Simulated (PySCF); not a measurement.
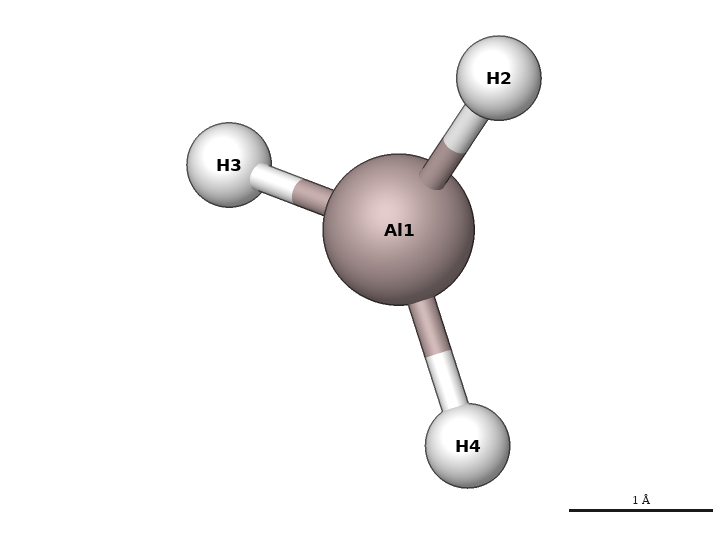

The atoms are numbered. The geometry was computed by an optimisation with PBE0-D3(BJ)/def2-SVP. No frequency run is at hand to confirm it as a minimum.

Which atoms are bonded, and how long are the bonds?

```json
{"bond": "Al1–H2", "length (Å)": "1.590"}
{"bond": "Al1–H3", "length (Å)": "1.590"}
{"bond": "Al1–H4", "length (Å)": "1.590"}
```

Time and hardware: the PBE0-D3(BJ)/def2-SVP geometry optimisation behind this (4 atoms in its input) took 1.1 s (wall time) on one thread (processor not recorded).
